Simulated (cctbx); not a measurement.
# Structure factors of AlPt₃: free atoms against the crystal

AlPt₃, cubic, space group Pm3̄m (No. 221); a = 3.921 Å. Static structure factors of the conventional cell, from a PBE density from GPAW (a 450 eV cutoff and 6 × 6 × 6 k-points), are set against those of free spherical atoms at the same places. The cell and the atoms were relaxed with PBE first.

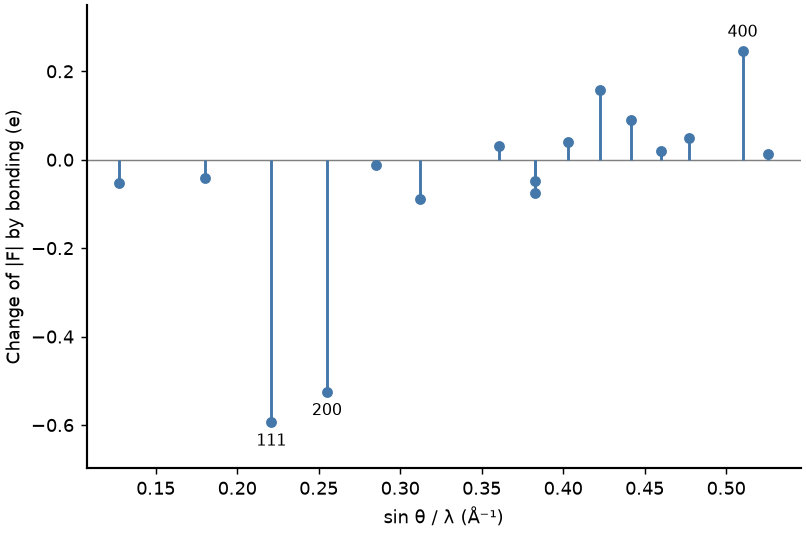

Among the reflections shown the largest change is on 111: |F| goes from 202.55 to 201.96 e, a change of −0.3 %.

| reflection | d (Å) | free atoms (e) | crystal (e) | change (e) |
| --- | --- | --- | --- | --- |
| 100 | 3.921 | 61.46 | 61.41 | −0.053 |
| 110 | 2.773 | 58.34 | 58.30 | −0.041 |
| 111 | 2.264 | 202.55 | 201.96 | −0.594 |
| 200 | 1.960 | 194.06 | 193.53 | −0.525 |
| 210 | 1.754 | 51.59 | 51.58 | −0.013 |
| 211 | 1.601 | 49.94 | 49.85 | −0.088 |
| 220 | 1.386 | 170.26 | 170.30 | 0.032 |
| 221 | 1.307 | 46.03 | 45.98 | −0.049 |

Values given without a source come from calculations.

Wall times in the study that this comes from, which may hold more runs than are used here (AlPt3), on shared hosts:

| program | run | level | atoms | k-mesh | cutoff | hardware | wall time |
| --- | --- | --- | --- | --- | --- | --- | --- |
| GPAW | SCF and density | PBE | 4 | 6×6×6 | 450 eV | 4 MPI ranks of Arm Neoverse N1 | 14 s |
| cctbx | structure factors | – | – | – | – | 1 thread of Arm Neoverse N1 | 0.4 s |

Each time is that of one step. Some steps read the files of earlier runs, which need not all be listed here.
